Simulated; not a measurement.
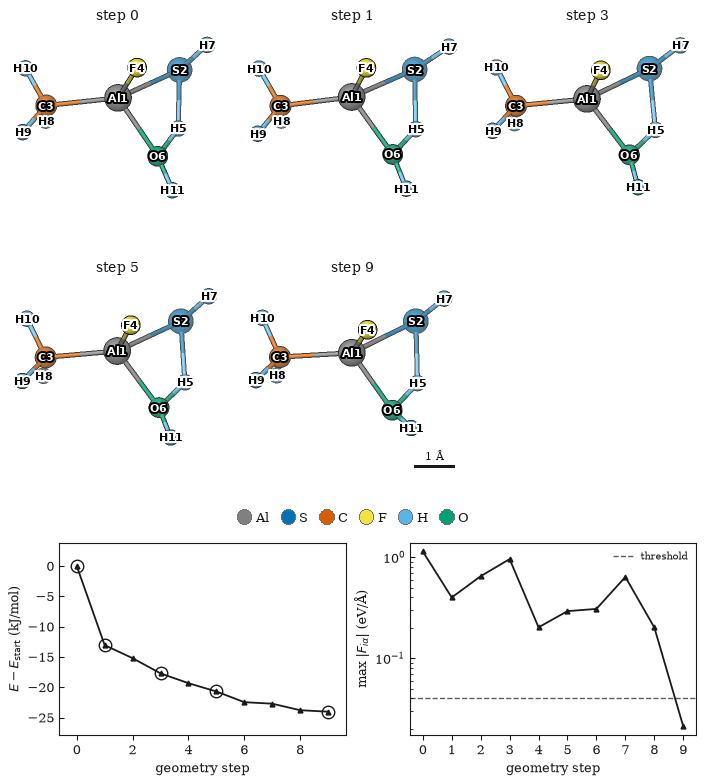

Frames of a constrained relaxation of CH6AlFOS, marked on the history of the run. A ball-and-stick model, seen at a tilt.

The reaction that was planned forms Al1–O6, S2–H5 and breaks Al1–S2, H5–O6 (atoms numbered from 1 in input order).

Computed with RKS PBE0-D4/def2-SVP. Set-up: held fixed: the distance between atoms 1 (Al) and 6 (O), the distance between atoms 2 (S) and 5 (H), the distance between atoms 1 (Al) and 2 (S), the distance between atoms 5 (H) and 6 (O), counting from 1; force threshold 0.04 eV/Å; at most 150 steps.

**What happens along the run?**

The atom that moves furthest after the best rigid fit is H11 (0.47 Å). By element the largest moves are H 0.47 Å, F 0.29 Å, O 0.25 Å, Al 0.13 Å, S 0.04 Å, C 0.04 Å. Near-neighbour distances that change, for instance: Al1–C3 1.973 → 1.932 Å, S2–H7 1.330 → 1.352 Å, Al1–F4 1.663 → 1.680 Å, C3–H10 1.091 → 1.102 Å. Bond angles that change, for instance: Al1–O6–H11 163.4° → 125.3°, S2–H5–O6 150.0° → 139.9°, Al1–O6–H5 76.8° → 84.5°. After 9 geometry steps the energy has fallen by 24.0 kJ/mol. Largest force component left free by the constraints: 1.1 eV/Å at the start, 0.021 eV/Å at the end. From step 0 to 1: H7 moves most (0.19 Å), energy −13.0 kJ/mol. From step 1 to 3: H11 moves most (0.17 Å), energy −4.66 kJ/mol. From step 3 to 5: H11 moves most (0.08 Å), energy −2.98 kJ/mol. From step 5 to 9: H11 moves most (0.31 Å), energy −3.33 kJ/mol.

```csv
step,"E − E(0), kJ/mol","largest force component, eV/Å"
0,0.00,1.1393
1,-13.05,0.3992
2,-15.19,0.6486
3,-17.70,0.9576
4,-19.31,0.2022
5,-20.69,0.2923
6,-22.45,0.3076
7,-22.70,0.6374
8,-23.78,0.2016
9,-24.02,0.0212
```

Run time: the PBE0-D4/def2-SVP run behind this (11 atoms in its input) took 7.5 s on 8 threads of Intel Xeon 6975P-C. The command was `dft run in.yaml --threads 8 --pin off --events-out ev --progress --plain --max-ram 19148MiB`. The host was shared with other jobs. The program was a development build.
